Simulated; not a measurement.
## Run report: GaH3, geometry relaxation

GaH3, computed with B3LYP/def2-TZVP, RKS, dispersion D4.

The geometry comes from this level: PBE0-D4/def2-TZVP. Figures and captions count atoms from 1; the log counts them from 0 in places.

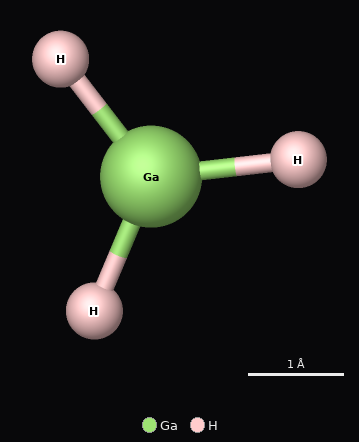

Figure 1. The structure as given in the input (ball-and-stick view, seen at a tilt). Sticks mark near contacts.

Input file:
```yaml
crystal:
  periodic: [false, false, false]
  atoms:
    - {symbol: Ga, position_ang: [0.013400, -0.014900, -0.004600]}
    - {symbol: H, position_ang: [1.252400, 0.343800, 0.887700]}
    - {symbol: H, position_ang: [-0.552100, -1.477800, -0.009700]}
    - {symbol: H, position_ang: [-0.658400, 1.088700, -0.893700]}
basis:
  gaussian:
    orbitals: def2-TZVP
hamiltonian:
  xc: {name: B3LYP}
  dispersion: d4
relax:
  f_tol: 0.002
output: {orbitals: {seedname: orbitals}}
```

Run on 1 thread of Arm Neoverse V2, 112 GiB of memory available, shared host.

Launch command:
```bash
dft run run.yaml --threads 1 --pin off --max-ram 3480MiB --events-out events.jsonl --progress --plain --runs-dir runs
```

What the program printed:
```
The last accepted step is kept in runs//last_step.txt (removed where the run ends without a failure and the disk answers)
Functional definition: B3LYP
  name "B3LYP"
  parameter a0 = 0.2
  parameter ax = 0.72
  parameter ac = 0.81
  exchange = (1 - a0 - ax)*slater_x + ax*b88_x + a0*exact_x
  correlation = (1 - ac)*vwn_rpa_c + ac*lyp_c
535 factors; their error is unknown
mean field evaluation 1: about -52426.5943 eV, gradient 2.6e1 eV
mean field evaluation 2: about -52426.6407 eV, gradient 3.3e1 eV
mean field evaluation 4: about -52427.4246 eV, gradient 1.8e-1 eV
mean field evaluation 8: about -52427.5714 eV, gradient 6.6e-2 eV
mean field -52427.57139298 eV, -1926.6777120076 hartree, gradient 3.7e-5 eV, S^2 0.000000; 0 other end points of the search recorded, 0 dependent functions left out
the calculation of the forces begins
reference -52427.57161176 eV, -1926.6777200478 hartree; 17, 17 occupied and 49, 49 virtual orbitals, 535 factors
relax step   1: F+E_penalty+E_count = -52427.62756461 eV  Δ(F+E_penalty+E_count) = +0.000e0 eV  max|allowed force component| = 1.815e-2 eV/Å  Δτ_max = 0.0000 Å  (20 SCF iters, accepted)
these checks for a lower state are left out or cut short: starts, cluster_reference, orbital_swaps, neighbouring_geometries, increment
535 factors; their error is unknown
mean field evaluation 16: about -52427.5714 eV, gradient 1.7e-5 eV
mean field -52427.57144507 eV, -1926.6777139222 hartree, gradient 4.1e-5 eV, S^2 0.000000; 0 other end points of the search recorded, 0 dependent functions left out
the calculation of the forces begins
reference -52427.57166386 eV, -1926.6777219626 hartree; 17, 17 occupied and 49, 49 virtual orbitals, 535 factors
relax step   2: F+E_penalty+E_count = -52427.62760631 eV  Δ(F+E_penalty+E_count) = -4.169e-5 eV  max|allowed force component| = 3.399e-3 eV/Å  Δτ_max = 0.0013 Å  (16 SCF iters, accepted)
these checks for a lower state are left out or cut short: starts, cluster_reference, orbital_swaps, neighbouring_geometries, increment
535 factors; their error is unknown
mean field -52427.57144961 eV, -1926.6777140889 hartree, gradient 3.6e-6 eV, S^2 0.000000; 0 other end points of the search recorded, 0 dependent functions left out
the calculation of the forces begins
reference -52427.57166840 eV, -1926.6777221293 hartree; 17, 17 occupied and 49, 49 virtual orbitals, 535 factors
relax step   3: F+E_penalty+E_count = -52427.62760861 eV  Δ(F+E_penalty+E_count) = -2.299e-6 eV  max|allowed force component| = 3.806e-4 eV/Å  Δτ_max = 0.0006 Å  (16 SCF iters, accepted)
535 factors; their error is unknown
mean field evaluation 32: about -52427.5714 eV, gradient 3.4e-3 eV
```

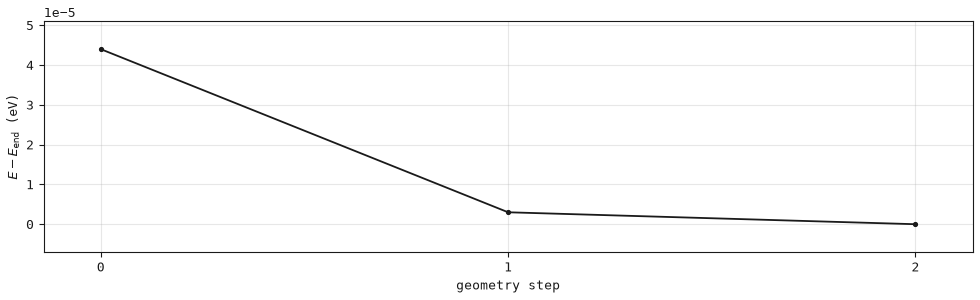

Figure 2. Progress of the relaxation, step by step (the first geometry is step 0 here and step 1 in the log). No atom moves by more than 0.005 Å after the best rigid fit. Over 2 geometry steps the energy falls by next to nothing (0.0 eV). The largest force component goes from 0.018 to 0.00038 eV/Å.

```
mean field -52427.57144961 eV, -1926.6777140889 hartree, gradient 1.1e-5 eV, S^2 0.000000; 1 other end points of the search recorded, 0 dependent functions left out
the calculation of the forces begins
reference -52427.57166840 eV, -1926.6777221293 hartree; 17, 17 occupied and 49, 49 virtual orbitals, 535 factors
Total energy: -52427.62782740 eV, -1926.6797859344 hartree
Atom 0 at     0.013774    -0.015035    -0.005028 Å, force     0.000325    -0.000134    -0.000381 eV/Å
Atom 1 at     1.253389     0.344146     0.888652 Å, force    -0.000280    -0.000005     0.000002 eV/Å
Atom 2 at    -0.552718    -1.479065    -0.009550 Å, force    -0.000030     0.000250     0.000126 eV/Å
Atom 3 at    -0.659146     1.089754    -0.894374 Å, force    -0.000014    -0.000111     0.000252 eV/Å
Dipole moment:    -0.000049     0.000015     0.000044 e Å
```

Trajectory as extended XYZ (Å, eV, eV/Å), 3 frames, from step=1 to step=3:
```
4
Properties=species:S:1:pos:R:3:forces:R:3 step=1 energy=-52427.62757
Ga    0.0134   -0.0149   -0.0046    0.0036  -0.0014  -0.0030
H     1.2524    0.3438    0.8877    0.0144   0.0048   0.0123
H    -0.5521   -1.4778   -0.0097   -0.0081  -0.0182   0.0012
H    -0.6584    1.0887   -0.8937   -0.0098   0.0148  -0.0104
4
Properties=species:S:1:pos:R:3:forces:R:3 step=2 energy=-52427.62761
Ga    0.0141   -0.0152   -0.0054   -0.0020   0.0008   0.0028
H     1.2531    0.3441    0.8887    0.0033   0.0005   0.0009
H    -0.5527   -1.4788   -0.0094   -0.0005  -0.0034  -0.0009
H    -0.6592    1.0896   -0.8941   -0.0008   0.0021  -0.0028
4
Properties=species:S:1:pos:R:3:forces:R:3 step=3 energy=-52427.62761
Ga    0.0138   -0.0150   -0.0050    0.0003  -0.0001  -0.0004
H     1.2534    0.3441    0.8887   -0.0003   0.0000   0.0000
H    -0.5527   -1.4791   -0.0095    0.0000   0.0003   0.0001
H    -0.6591    1.0898   -0.8944    0.0000  -0.0001   0.0003
```

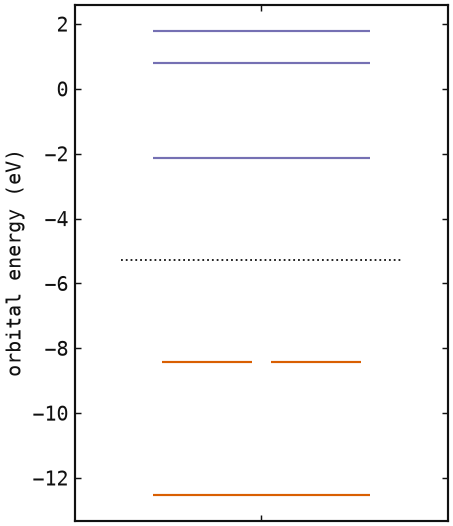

Figure 3. Orbital energies near the frontier; the dotted line parts filled from empty levels, and levels within 0.02 eV of each other stand side by side. Highest filled −8.41 eV, lowest empty −2.13 eV, 6.28 eV apart.

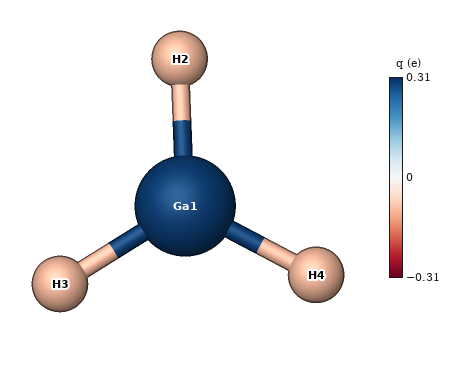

Figure 4. Mulliken charges, as the colour of each atom (ball-and-stick view, seen at a tilt; atoms are numbered from 1 in the order of the input; Mulliken charges depend strongly on the basis). By element: Ga +0.29 and H −0.10 e.

Key numbers:

| quantity | value |
| --- | --- |
| outcome | converged |
| total energy | −1926.679786 hartree |
| SCF energy | −1926.677722 hartree |
| dispersion energy | −0.002064 hartree |
| basis functions | 66 |
| largest force | 0.001 eV/Å |
| SCF solution under orbital rotations | stable |
| HOMO | −8.41 eV |
| LUMO | −2.13 eV |
| dipole moment | 0.00 D |
| wall time | 3.3 s |
| peak memory | 0.11 GiB |
